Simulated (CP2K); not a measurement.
# Thioanisole: C 1s absorption

Thioanisole (C₇H₈S) as a free molecule: its C 1s excitations, computed by linear-response time-dependent DFT in CP2K (PBE with 45 % exact exchange, aug-cc-pVDZ basis) at a relaxed geometry; the core level is corrected by the GW2X method. Each line is drawn as a Gaussian of 0.5 eV full width. Dashed lines mark the ionisation thresholds.

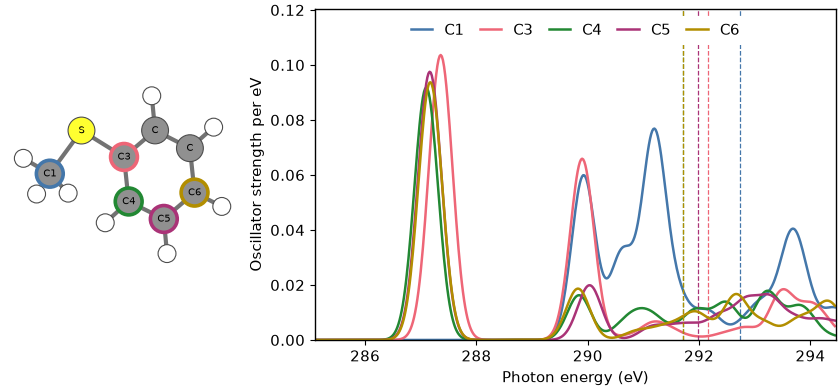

The first maxima lie at 287.1 eV for C4 (bonded to two C and H), 287.2 eV for C5 (bonded to two C and H), 287.2 eV for C6 (bonded to two C and H), 287.4 eV for C3 (bonded to two C and S) and 289.9 eV for C1 (bonded to S and three H). The level of C1 is the deepest: its ionisation energy, 292.7 eV, exceeds that of C4 by 1.0 eV. C4 and C5 stand for several atoms each with the same bonds; the curves are for one atom. Against measured spectra such C 1s lines come out up to 2.5 eV too high, by how much varies from molecule to molecule. Vibrations aren't included. Lines above the threshold stand for a continuum and depend on the basis set.

The run (CP2K, core-level spectrum, PBEh(45%), all-electron, C7H8S, 16 atoms, basis aug-cc-pVDZ) took 88 s on 2 threads of Arm Neoverse V1, shared host.
